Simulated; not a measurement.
# WC2: candidate structures, part 2 of 3

Which of 2 starting structures gives the lowest energy for WC2? Each is relaxed alike.

DFT PBE, scalar-relativistic, plane waves, PAW. The steps go on from the part before.

## 7. A loose first relaxation (candidate B)

The input, input.yaml:

```yaml
crystal:
  lattice:
    - [3.1494446156, 0.0, 0.0]
    - [-1.5747223078, 2.727499045, 0.0]
    - [0.0, 0.0, 3.4005631232]
  atoms:
    - { symbol: W, position: [0.0, 0.0, 0.0] }
    - { symbol: C, position: [0.3333333333, 0.6666666667, 0.5] }
    - { symbol: C, position: [0.6666666667, 0.3333333333, 0.5] }
basis:
  ecutwfc: 420
kpoints:
  mp_grid: { grid: [6, 6, 6] }
hamiltonian:
  xc: pbe
scf:
  occupations: { method: gaussian, width: 0.1 }
  lower_state_search: "off"
output:
  forces: true
  stress: true
  eigenvalues: true
relax:
  adjacent_minimum: "off"
  f_tol: 0.04
  max_steps: 70
  cell: { stress_tol: 0.4 }
```

On the command line:

```
> dft run input.yaml --threads 1 --pin off --max-ram 2560MiB --backend cpu --events-out ev --progress --plain --runs-dir out
```

Standard output:

```text
Warning: RAYON_NUM_THREADS=1 ignored (pool sized by the plan → 1); use --threads N
Engine: dft, x86_64-unknown-linux-gnu
Pseudopotentials: kind: paw
Pseudopotential: W, paw, valence charge 14, recommended cutoff 420 eV (normal), W.paw
Pseudopotential: C, paw, valence charge 4, recommended cutoff 420 eV (normal), C.paw
Functional definition: PBE
  parameter kappa = 0.804
  parameter beta = 0.06672455060314922
  exchange = pbe_x(kappa = kappa, mu = beta*pi^2/3)
  correlation = pbe_c(beta = beta)
Crystal: 3 atoms, lattice volume = 29.211 Å³
Basis set: ecut = 420 eV, 563 PW (Γ), exchange–correlation on 48×48×48 points (8 copies of the dense FFT grid, shifted against one another)
Bands: 15, of which v1, the nominal top of the filled ones, is band 11 counted from 1 (10 counted from 0)
Symmetry: 24 space group operations
Space group: P6/mmm (ITA 191), of the structure as read, at distance tolerance 3.1e-5 Å
k-points: 28 of 216
Non-local potential: W, projectors of the file, l = 0: 3, l = 1: 2, l = 2: 2, l = 3: 1
Non-local potential: C, projectors of the file, l = 0: 2, l = 1: 2, l = 2: 1
PAW form: soft (Blöchl's): semilocal exchange-correlation on the pseudo side does not see the compensation charge
PAW one-centre angular grid: W, 590 points (default); XC on 64 Gauss nodes
PAW one-centre angular grid: C, 110 points (default); XC on 64 Gauss nodes
Initial density: superposition of atomic densities (neutral atoms: chi_scale 0, normalization atom), corrected by the library's trained network
Initial wavefunctions: pseudopotential atomic-orbital guess
Functional: x = pbe(κ = 0.804, μ = 0.2195149727645171), c = pbe(β = 0.06672455060314922)
SCF iter   1: F=—  HF=-10879.717594 eV  |F-HF|=—  |Δ(HF+E_count)|=         —  Δρ=8.55e-3  dr2=1.56e-2  ethr=1.77e-3  ⟨swp⟩=5.0  Hψ=1922  notcnv=0
preconditioner: auto → none  [metal: Δε(μ)=0.044 eV  Ē_g=8.866 eV  σ=0.100 eV  W_gap=0.24  n_scr=8 (ndim 8)  ℏωp=25.7 eV  f_vac=0.000  D(μ)=2.31/eV (n_scr^D=22)  sad-step TF]
SCF iter   2: F=—  HF=-10879.715093 eV  |F-HF|=—  |Δ(HF+E_count)|=   2.50e-3  Δρ=4.27e-3  dr2=4.95e-3  ethr=7.10e-5  ⟨swp⟩=1.0  Hψ=645  notcnv=0
SCF iter   3: F=—  HF=-10879.714051 eV  |F-HF|=—  |Δ(HF+E_count)|=   1.04e-3  Δρ=5.11e-4  dr2=3.61e-5  ethr=2.25e-5  ⟨swp⟩=2.9  Hψ=723  notcnv=0
SCF iter   4: F=—  HF=-10879.714066 eV  |F-HF|=—  |Δ(HF+E_count)|=   1.55e-5  Δρ=1.18e-4  dr2=3.47e-6  ethr=1.64e-7  ⟨swp⟩=2.8  Hψ=726  notcnv=0
SCF iter   5: F=—  HF=-10879.714066 eV  |F-HF|=—  |Δ(HF+E_count)|=   2.66e-7  Δρ=3.37e-5  dr2=3.39e-7  ethr=1.58e-8  ⟨swp⟩=1.4  Hψ=433  notcnv=0
SCF iter   6: F=-10879.714066 eV  HF=-10879.714066 eV  |F-HF|=5.09e-9  |Δ(HF+E_count)|=   1.60e-8  Δρ=5.20e-6  dr2=8.94e-9  ethr=4.55e-10  ⟨swp⟩=5.1  Hψ=1622  notcnv=0
SCF 1 converged in 6 iterations: F = -10879.714066 eV  dr2 = 8.94e-9
relax step   1: F+E_penalty+E_count = -10879.71406642 eV  Δ(F+E_penalty+E_count) = +0.000e0 eV  max|allowed force component| = 7.401e-17 eV/Å  Δτ_max = 0.0000 Å  P = -25.872 GPa  Ω = 29.211 Å³  (6 SCF iters, dr2 threshold 1.00e-7 eV, accepted)
Crystal: 3 atoms, lattice volume = 26.914 Å³
Basis set: ecut = 420 eV, 539 PW (Γ), exchange–correlation on 48×48×48 points (8 copies of the dense FFT grid, shifted against one another)
Initial density: handed on by an earlier stage of this run
Initial wavefunctions: those handed on with the density
iter 1 solved again at ethr=5.16e-4 eV; its pass at ethr=3.10e-3 eV (dr2=1.14e-1 eV) is discarded
SCF iter   1: F=—  HF=-10880.057634 eV  |F-HF|=—  |Δ(HF+E_count)|=         —  Δρ=1.58e-2  dr2=1.14e-1  ethr=5.16e-4  ⟨swp⟩=1.0  Hψ=2869  notcnv=0
preconditioner: auto → none  [insulator: Δε(μ)=0.112 eV  Ē_g=9.662 eV  σ=0.100 eV  W_gap=0.54  n_scr=8 (ndim 8)  ℏωp=26.8 eV  f_vac=0.000  D(μ)=1.31/eV (n_scr^D=8)  ε∞_Penn≈8.7]
SCF iter   2: F=—  HF=-10880.038522 eV  |F-HF|=—  |Δ(HF+E_count)|=   1.91e-2  Δρ=4.57e-3  dr2=9.29e-3  ethr=5.16e-4  ⟨swp⟩=2.0  Hψ=508  notcnv=0
SCF iter   3: F=—  HF=-10880.036706 eV  |F-HF|=—  |Δ(HF+E_count)|=   1.82e-3  Δρ=7.80e-4  dr2=2.00e-4  ethr=4.22e-5  ⟨swp⟩=1.9  Hψ=491  notcnv=0
SCF iter   4: F=—  HF=-10880.036698 eV  |F-HF|=—  |Δ(HF+E_count)|=   8.01e-6  Δρ=1.62e-4  dr2=4.09e-6  ethr=9.08e-7  ⟨swp⟩=2.0  Hψ=577  notcnv=0
SCF iter   5: F=—  HF=-10880.036698 eV  |F-HF|=—  |Δ(HF+E_count)|=   4.87e-7  Δρ=4.15e-5  dr2=5.00e-7  ethr=1.86e-8  ⟨swp⟩=2.4  Hψ=645  notcnv=0
SCF iter   6: F=-10880.036698 eV  HF=-10880.036698 eV  |F-HF|=1.18e-8  |Δ(HF+E_count)|=   5.59e-8  Δρ=6.30e-6  dr2=1.42e-8  ethr=1.36e-9  ⟨swp⟩=5.1  Hψ=1687  notcnv=0
SCF 2 converged in 6 iterations: F = -10880.036698 eV  dr2 = 1.42e-8
relax step   2: F+E_penalty+E_count = -10880.03669813 eV  Δ(F+E_penalty+E_count) = -3.226e-1 eV  max|allowed force component| = 1.135e-15 eV/Å  Δτ_max = 0.0000 Å  P = -7.814 GPa  Ω = 26.914 Å³  energy of the carried Pulay correction = +5.203e-3 eV  (6 SCF iters, dr2 threshold 3.00e-7 eV, accepted)
Crystal: 3 atoms, lattice volume = 25.699 Å³
Basis set: ecut = 420 eV, 515 PW (Γ), exchange–correlation on 48×48×48 points (8 copies of the dense FFT grid, shifted against one another)
iter 1 solved again at ethr=9.94e-4 eV; its pass at ethr=3.10e-3 eV (dr2=2.19e-1 eV) is discarded
SCF iter   1: F=—  HF=-10880.190032 eV  |F-HF|=—  |Δ(HF+E_count)|=         —  Δρ=2.35e-2  dr2=2.20e-1  ethr=9.94e-4  ⟨swp⟩=1.0  Hψ=2769  notcnv=0
preconditioner: auto → none  [metal: Δε(μ)=0.029 eV  Ē_g=10.050 eV  σ=0.100 eV  W_gap=0.16  n_scr=8 (ndim 8)  ℏωp=27.4 eV  f_vac=0.000  D(μ)=1.61/eV (n_scr^D=20)]
SCF iter   2: F=—  HF=-10880.159095 eV  |F-HF|=—  |Δ(HF+E_count)|=   3.09e-2  Δρ=6.63e-3  dr2=1.43e-2  ethr=9.94e-4  ⟨swp⟩=2.0  Hψ=520  notcnv=0
SCF iter   3: F=—  HF=-10880.156305 eV  |F-HF|=—  |Δ(HF+E_count)|=   2.79e-3  Δρ=1.72e-3  dr2=9.58e-4  ethr=6.49e-5  ⟨swp⟩=1.5  Hψ=461  notcnv=0
SCF iter   4: F=—  HF=-10880.156182 eV  |F-HF|=—  |Δ(HF+E_count)|=   1.24e-4  Δρ=2.23e-4  dr2=7.15e-6  ethr=4.35e-6  ⟨swp⟩=2.1  Hψ=543  notcnv=0
SCF iter   5: F=—  HF=-10880.156178 eV  |F-HF|=—  |Δ(HF+E_count)|=   4.10e-6  Δρ=6.50e-5  dr2=5.97e-7  ethr=3.25e-8  ⟨swp⟩=2.1  Hψ=646  notcnv=0
SCF iter   6: F=-10880.156178 eV  HF=-10880.156178 eV  |F-HF|=9.61e-9  |Δ(HF+E_count)|=   2.44e-8  Δρ=7.90e-6  dr2=1.37e-8  ethr=1.36e-9  ⟨swp⟩=5.1  Hψ=1843  notcnv=0
SCF 3 converged in 6 iterations: F = -10880.156178 eV  dr2 = 1.37e-8
relax step   3: F+E_penalty+E_count = -10880.15617763 eV  Δ(F+E_penalty+E_count) = -1.195e-1 eV  max|allowed force component| = 6.045e-16 eV/Å  Δτ_max = 0.0000 Å  P = +7.798 GPa  Ω = 25.699 Å³  energy of the carried Pulay correction = +8.151e-3 eV  (6 SCF iters, dr2 threshold 3.00e-7 eV, accepted)
[... from here on, the SCF cycles and remarks between the steps are left out ...]
relax step   4: F+E_penalty+E_count = -10880.23751940 eV  Δ(F+E_penalty+E_count) = -8.134e-2 eV  max|allowed force component| = 7.772e-16 eV/Å  Δτ_max = 0.0000 Å  P = +15.090 GPa  Ω = 25.478 Å³  energy of the carried Pulay correction = +8.737e-3 eV  (6 SCF iters, dr2 threshold 3.00e-7 eV, accepted)
relax step   5: F+E_penalty+E_count = -10880.37758186 eV  Δ(F+E_penalty+E_count) = -1.401e-1 eV  max|allowed force component| = 1.283e-15 eV/Å  Δτ_max = 0.0000 Å  P = +5.224 GPa  Ω = 26.447 Å³  energy of the carried Pulay correction = +6.425e-3 eV  (6 SCF iters, dr2 threshold 3.00e-7 eV, accepted)
relax step   6: F+E_penalty+E_count = -10880.39077067 eV  Δ(F+E_penalty+E_count) = -1.319e-2 eV  max|allowed force component| = 3.577e-16 eV/Å  Δτ_max = 0.0000 Å  P = +1.011 GPa  Ω = 26.904 Å³  energy of the carried Pulay correction = +5.357e-3 eV  (6 SCF iters, dr2 threshold 3.00e-7 eV, accepted)
relax step   7: F+E_penalty+E_count = -10880.38659325 eV  Δ(F+E_penalty+E_count) = +4.177e-3 eV  max|allowed force component| = 1.345e-15 eV/Å  Δτ_max = 0.0000 Å  P = +0.149 GPa  Ω = 27.049 Å³  energy of the carried Pulay correction = +5.027e-3 eV  (6 SCF iters, dr2 threshold 3.00e-7 eV, rejected (line search))
relax step   8: F+E_penalty+E_count = -10880.39099265 eV  Δ(F+E_penalty+E_count) = -2.220e-4 eV  max|allowed force component| = 1.974e-15 eV/Å  Δτ_max = 0.0000 Å  P = -0.096 GPa  Ω = 27.019 Å³  energy of the carried Pulay correction = +5.089e-3 eV  (6 SCF iters, accepted)
relax step   9: F+E_penalty+E_count = -10880.39624676 eV  Δ(F+E_penalty+E_count) = -5.254e-3 eV  max|allowed force component| = 2.072e-15 eV/Å  Δτ_max = 0.0000 Å  P = -0.031 GPa  Ω = 27.019 Å³  stress off target by 5.31e-1 GPa  SCF on the basis re-selected at this cell (its energy is not comparable with the rows above)  (6 SCF iters)
relax step  10: F+E_penalty+E_count = -10880.39632354 eV  Δ(F+E_penalty+E_count) = -7.679e-5 eV  max|allowed force component| = 2.492e-15 eV/Å  Δτ_max = 0.0000 Å  P = +0.003 GPa  Ω = 27.024 Å³  energy of the carried Pulay correction = +2.149e-6 eV  (6 SCF iters, dr2 threshold 3.00e-7 eV, accepted)
iter 1 solved again at ethr=3.28e-8 eV; its pass at ethr=3.10e-3 eV (dr2=7.21e-6 eV) is discarded
SCF iter   1: F=—  HF=-10880.396300 eV  |F-HF|=—  |Δ(HF+E_count)|=         —  Δρ=4.49e-6  dr2=7.62e-10  ethr=3.28e-8  ⟨swp⟩=3.4  Hψ=3177  notcnv=0
eigensolver tolerance schedule: the retry pair's looser diagonalisation over-reported the residual by 9465.25 of it (diagonalisation noise at 0.11 of the residual, at the tolerance the schedule requests for it); recorded, not acted on — ethr = c·dr2/N_el stays at c = 1.0e-1
preconditioner: auto → none  [metal: Δε(μ)=0.028 eV  Ē_g=9.240 eV  σ=0.100 eV  W_gap=0.15  n_scr=8 (ndim 8)  ℏωp=26.7 eV  f_vac=0.000  D(μ)=2.50/eV (n_scr^D=26)]
SCF iter   2: F=—  HF=-10880.396301 eV  |F-HF|=—  |Δ(HF+E_count)|=   8.82e-7  Δρ=2.21e-6  dr2=1.55e-10  ethr=3.46e-12  ⟨swp⟩=3.3  Hψ=961  notcnv=0
iter 3 did not close the SCF: its close was put off for the readings that it lacked (scf_convergence_deferred on its scf_iter line)
SCF iter   3: F=-10880.396301 eV  HF=-10880.396301 eV  |F-HF|=1.26e-10  |Δ(HF+E_count)|=  5.75e-10  Δρ=9.19e-7  dr2=2.17e-11  ethr=1.00e-12  ⟨swp⟩=2.0  Hψ=613  notcnv=0
iter 4 did not close the SCF: its close was put off for the readings that it lacked (scf_convergence_deferred on its scf_iter line)
SCF iter   4: F=-10880.396301 eV  HF=-10880.396301 eV  |F-HF|=3.64e-12  |Δ(HF+E_count)|=  1.24e-10  Δρ=4.13e-8  dr2=4.43e-13  ethr=1.00e-12  ⟨swp⟩=1.0  Hψ=420  notcnv=0
iter 5 did not close the SCF: its close was put off for the readings that it lacked (scf_convergence_deferred on its scf_iter line)
SCF iter   5: F=-10880.396301 eV  HF=-10880.396301 eV  |F-HF|=3.64e-12  |Δ(HF+E_count)|=  5.46e-12  Δρ=1.01e-8  dr2=2.48e-14  ethr=1.00e-12  ⟨swp⟩=1.0  Hψ=420  notcnv=0
iter 6 did not close the SCF: its close was put off for the readings that it lacked (scf_convergence_deferred on its scf_iter line)
SCF iter   6: F=-10880.396301 eV  HF=-10880.396301 eV  |F-HF|=0.00e0  |Δ(HF+E_count)|=  9.09e-12  Δρ=3.45e-9  dr2=3.26e-15  ethr=1.00e-12  ⟨swp⟩=1.0  Hψ=420  notcnv=0
SCF iter   7: F=-10880.396301 eV  HF=-10880.396301 eV  |F-HF|=3.64e-12  |Δ(HF+E_count)|=  5.46e-12  Δρ=7.94e-10  dr2=1.36e-16  ethr=1.00e-12  ⟨swp⟩=1.0  Hψ=952  notcnv=0
SCF 11 converged in 7 iterations: F = -10880.396301 eV  dr2 = 1.36e-16
relax step  11: F+E_penalty+E_count = -10880.39630052 eV  Δ(F+E_penalty+E_count) = +2.302e-5 eV  max|allowed force component| = 2.492e-15 eV/Å  Δτ_max = 0.0000 Å  P = +0.003 GPa  Ω = 27.024 Å³  stress off target by 1.42e-2 GPa  SCF on the basis re-selected at this cell (its energy is not comparable with the rows above)  (7 SCF iters)
basis re-selected at this cell: Δ(F+E_penalty+E_count) = +2.302e-5 eV, ΔP = -0.000 GPa vs the last step (what re-selecting the basis moved, of the pressure what is left beyond the Pulay correction that the steps carried, after the strain that the cell walked since its last selection, with what the two solves' SCF thresholds leave and, on support functions, any second-order correction that the steps lacked; it is no measure of the basis error at this ecutwfc). This SCF's stress stands 1.42e-2 GPa from its target on what of the cell is left free (relax.cell.stress_tol is 4.00e-1 GPa) and its largest allowed force component is 2.49e-15 eV/Å (relax.f_tol is 4.00e-2 eV/Å): within both
SCF converged after 7 iterations
Free energy (F): -10880.396301 eV
Harris-Foulkes:  -10880.396301 eV  (|F-HF|=3.64e-12)
Internal energy: -10880.383797 eV  (E = F + TS)
E sigma→0 (E₀):  -10880.390049 eV
Entropy (-TS):   -0.012503 eV (-4.168 meV/atom)
Fermi energy:    19.852173 eV
--- Per-component energies (eV) ---
  E_band       = -41.842453
  E_kinetic    = 622.476616
  E_local      = -716.899008  (includes V_loc(G=0)·N_el)
  E_nonlocal   = 55.949498
  E_hartree    = 245.033090
  E_xc         = -362.727686
  E_vxc        = -357.634740  (∫ρ·V_xc dr)
  E_paw        = -8758.861798  (= ΣΔE_a)
  E_vpaw       = -135.800921  (= ΣTr[D̂ρ^β])
  E_aug_tail   = -0.000079  (compensation charges beyond the density's cutoff)
  E_ewald      = -1965.354430
  E_smearing   = -0.012503  (= −TS)
  E_closure    = 0.000000  (closes the sum)
  Σ components = -10880.396301   (vs F -10880.396301, Δ=0.00e0)
--- Forces (eV/Å), atoms counted from 1 ---
  atom   1  W      0.00000000     0.00000000     0.00000000
  atom   2  C     -0.00000000     0.00000000     0.00000000
  atom   3  C     -0.00000000    -0.00000000    -0.00000000
  max |Σ_I F_I| component: 3.70e-16 eV/Å
--- Stress (GPa, compression-positive) ---
       -0.002004       0.000000       0.000000
        0.000000      -0.002004      -0.000000
        0.000000      -0.000000       0.014183
  P = ⅓ Tr σ = 0.0034 GPa (0.034 kbar)
--- Band table (eV; the first three rows and the last of 28) ---
  k-point 0: bands = ["-55.1566", "-19.3533", "-19.3533", "-19.0348", "2.2587", "12.4544", "12.4544", "14.8866", "14.9713", "17.6407", "20.5593", "20.5593", "21.2653", "21.2653", "23.4502"]
  k-point 1: bands = ["-55.1415", "-19.3268", "-19.3268", "-19.2820", "2.8126", "12.8979", "12.8979", "14.1255", "15.2043", "17.8238", "17.8238", "17.9706", "22.4191", "22.4191", "22.5232"]
  k-point 2: bands = ["-55.1113", "-19.7522", "-19.2734", "-19.2734", "4.2022", "11.3665", "14.1423", "14.1423", "15.7476", "15.7476", "16.0796", "19.8391", "19.8391", "20.6312", "21.2603"]
  k-point 27: bands = ["-55.0880", "-19.9200", "-19.3705", "-19.3705", "6.8091", "6.8091", "12.9387", "13.6475", "13.6475", "19.8224", "19.8224", "20.9396", "23.1444", "23.1444", "25.5563"]
--- Relaxed structure (9 steps of the walk, 8 accepted, 2 SCFs on fresh bases) ---
  F+E_penalty+E_count = -10880.39630052 eV   max|allowed force component| = 2.492e-15 eV/Å   (the final SCF, on the basis selected at the relaxed cell)
  cell:  # Å, volume = 27.0239 Å³
    - [3.372388535040138, 1.2079655669412019e-32, 7.13093784092472e-18]
    - [-1.686194267520069, 2.920574142776148, -3.565468920462358e-18]
    - [7.699517602316153e-18, 2.4100858577713523e-33, 2.743736409194977]
  atoms:
    - { symbol: W, position: [-2.287206562949525e-35, -5.933333457312394e-35, 2.3182538441796384e-69] }
    - { symbol: C, position: [0.3333333333333333, 0.6666666666666666, 0.5] }
    - { symbol: C, position: [0.6666666666666666, 0.3333333333333333, 0.5] }
```

Wall time 20 s (1 thread of an x86-64 CPU, shared host); peak memory 0.32 GiB.

The steps of the relaxation:

```csv
step,E - E(step 1) (eV/cell),largest force component (eV/Å),pressure (GPa),volume (Å³)
1,0.0000,0.0000,-25.87,29.21
2,-0.3226,0.0000,-7.81,26.91
3,-0.4421,0.0000,7.80,25.70
4,-0.5235,0.0000,15.09,25.48
5,-0.6635,0.0000,5.22,26.45
6,-0.6767,0.0000,1.01,26.90
7,-0.6725,0.0000,0.15,27.05
8,-0.6769,0.0000,-0.10,27.02
9,-0.6822,0.0000,-0.03,27.02
10,-0.6823,0.0000,0.00,27.02
11,-0.6822,0.0000,0.00,27.02
```

Step 1 is the start. Steps 9, 11 each repeat the geometry before them on a plane-wave basis chosen anew, so the energy can jump there without any move. Step 7 was tried and not accepted.

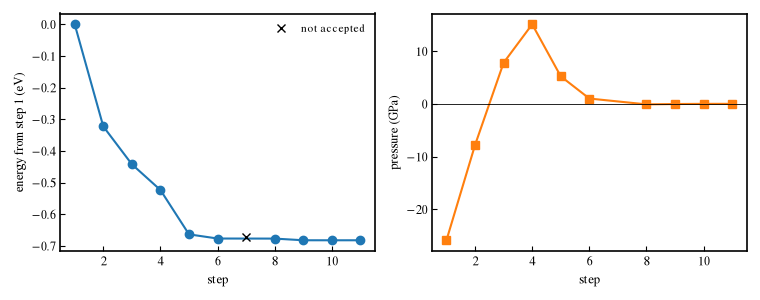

Energy and pressure along the relaxation.

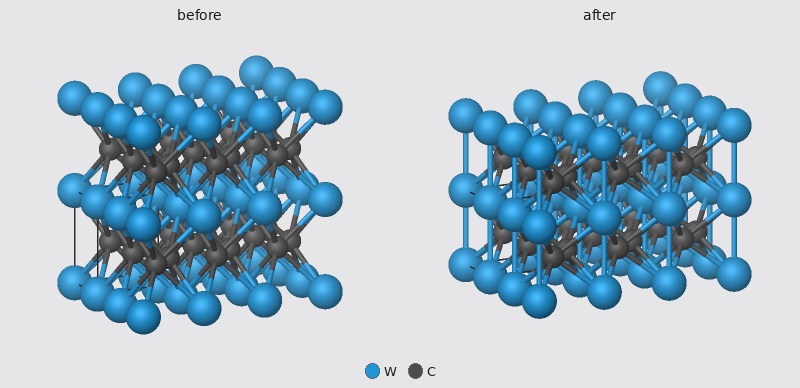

The structure before (left) and after (right) the relaxation, drawn at the same scale.

|  | before | after | change |
| --- | --- | --- | --- |
| a (Å) | 3.149 | 3.372 | +7.1 % |
| b (Å) | 3.149 | 3.372 | +7.1 % |
| c (Å) | 3.401 | 2.744 | -19.3 % |
| volume (Å³/atom) | 9.74 | 9.01 | -7.5 % |
| shortest distance (Å) | 1.818 | 1.947 | +7.1 % |
| space group (0.01 Å) | P6/mmm | P6/mmm | same |

Forces and stress were held to the start's 24 operations: a distortion of lower symmetry was not tested.

[end of part 2 of 3]
